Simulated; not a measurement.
# Kr²⁺: atomic calculation

System: Kr²⁺ (Z = 36, 34 electrons) in the configuration [Ar] 3d9.75 4s2 4p4 5p0.25 (3d: 5 up, 4.75 down, 4p: 3 up, 1 down, 5p: 0.25 up, 0 down).
Method: scalar-relativistic Kohn-Sham, BLYP, spin-polarised, spherical densities, finite nucleus (the in-house radial solver).

## Summary

- outcome: converged
- total energy: −2788.3757 hartree
- kinetic energy: 2852.3783 hartree
- electron–nucleus energy: −6688.4090 hartree
- Hartree energy: 1143.5816 hartree
- exchange–correlation energy: −95.926579 hartree
- radius at density 0.001 e/bohr³: 3.63 bohr
- SCF iterations: 18
- hardware: 1 CPU thread, shared host

## Input file
```
Z 36
configuration [Ar] 3d9.75 4s2 4p4 5p0.25 5s0 4d0
relativity scalar-relativistic
functional b88,lyp
spin polarised
nucleus finite rms 4.1884 fm
c 137.035999084
```

Energies in input and log are in hartree, lengths in bohr (the nuclear radius in fm).

## Log
```
1s      1   1.0000        -521.60938945
2s      1   1.0000         -69.71796333
2p      1   3.0000         -61.79129221
3s      1   1.0000         -10.83091934
3p      1   3.0000          -8.30608155
3d      1   5.0000          -4.12774327
4s      1   1.0000          -1.80536654
4p      1   3.0000          -1.23547651
5p      1   0.2500          -0.37948316
5s      1   0.0000          -0.50649217
4d      1   0.0000          -0.50721176
1s      2   1.0000        -521.60239408
2s      2   1.0000         -69.70384074
2p      2   3.0000         -61.77708371
3s      2   1.0000         -10.80708052
3p      2   3.0000          -8.28138944
3d      2   4.7500          -4.10068525
4s      2   1.0000          -1.73176664
4p      2   1.0000          -1.16475090
5p      2   0.0000          -0.36634117
5s      2   0.0000          -0.49218145
4d      2   0.0000          -0.46561354
Etot -2788.3756796439343
Ekin 2852.378301302534
Encl -6688.409030639737
Eh 1143.5816281937862
Exc -95.9265785005179
err 6.945712083934563e-09
it 18
```

## Orbitals

| orbital | occupation | energy (eV) | ⟨r⟩ (bohr) | outer maximum (bohr) |
| --- | --- | --- | --- | --- |
| 1s up | 1 | −14193.7 | 0.04149 | 0.0271 |
| 1s down | 1 | −14193.5 | 0.04149 | 0.0271 |
| 2s up | 1 | −1897.1 | 0.1835 | 0.154 |
| 2s down | 1 | −1896.7 | 0.1835 | 0.154 |
| 2p up | 3 | −1681.4 | 0.1601 | 0.123 |
| 2p down | 3 | −1681.0 | 0.1601 | 0.123 |
| 3s up | 1 | −294.724 | 0.5292 | 0.466 |
| 3s down | 1 | −294.076 | 0.5293 | 0.466 |
| 3p up | 3 | −226.020 | 0.5389 | 0.462 |
| 3p down | 3 | −225.348 | 0.5389 | 0.462 |
| 3d up | 5 | −112.322 | 0.5510 | 0.409 |
| 3d down | 4.75 | −111.585 | 0.5502 | 0.409 |
| 4s up | 1 | −49.127 | 1.478 | 1.30 |
| 4s down | 1 | −47.124 | 1.481 | 1.30 |
| 4p up | 3 | −33.619 | 1.697 | 1.46 |
| 4p down | 1 | −31.694 | 1.718 | 1.46 |
| 4d up | 0 | −13.802 | 2.603 | 2.09 |
| 5s up | 0 | −13.782 | 3.705 | 3.38 |
| 5s down | 0 | −13.393 | 3.744 | 3.44 |
| 4d down | 0 | −12.670 | 2.759 | 2.21 |
| 5p up | 0.25 | −10.326 | 4.419 | 4.04 |

## Slater integrals of the outer shells (hartree)

```
 integral   value
F0(5p,5p)  0.2032
F2(5p,5p)  0.1098
F0(5p,4p)  0.2573
F2(5p,4p)  0.0661
G0(5p,4p)  0.0154
G2(5p,4p)  0.0201
F0(5p,4s)  0.2615
G1(5p,4s)  0.0238
F0(5p,3d)  0.2797
F2(5p,3d)  0.0244
G1(5p,3d)  0.0073
G3(5p,3d)  0.0071
F0(5p,4d)  0.2406
F2(5p,4d)  0.0929
G1(5p,4d)  0.0558
G3(5p,4d)  0.0439
F0(4p,4p)  0.5310
F2(4p,4p)  0.2802
F0(4p,4s)  0.5656
G1(4p,4s)  0.3801
```

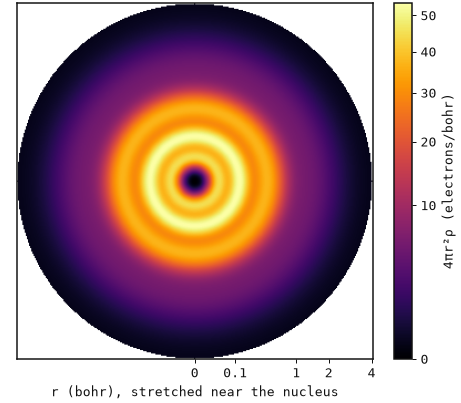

Figure 1. The radial density 4πr²ρ as a disc about the nucleus, with the radius drawn as r to the power 0.4. There are 3 maxima, at r = 0.0292, 0.130 and 0.429 bohr, parted by minima at 0.0599 and 0.274 bohr, inside which lie 2.1 and 11.0 electrons. The configuration has 5 principal shells, so not every shell has a maximum of its own.

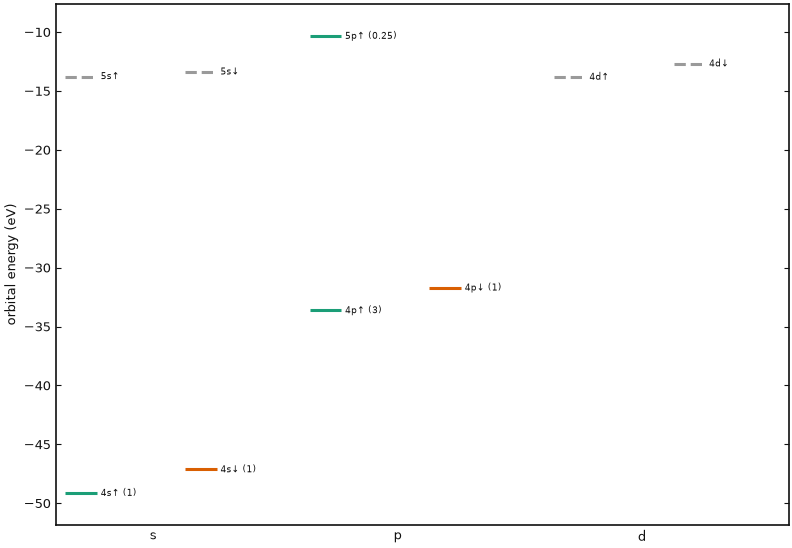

Figure 2. The outer levels are drawn by angular momentum (occupations in brackets, up spins at the left of each column and down spins at the right, empty levels dashed). The highest occupied level is 5p up at −10.3 eV. The highest 3 occupied levels, from the top down, are 5p up (−10.3 eV), 4p down (−31.7 eV), 4p up (−33.6 eV). The lowest empty level drawn is 4d up at −13.8 eV, below the highest occupied one, so this filling isn't the aufbau one. The largest exchange splitting (down less up) among the shells drawn in both spins is that of 4s, 2.00 eV. The order isn't aufbau: the empty 4d up, 5s up and 5s down levels lie under the highest occupied one.

The run behind this took 0.2 s on one thread (processor not recorded).
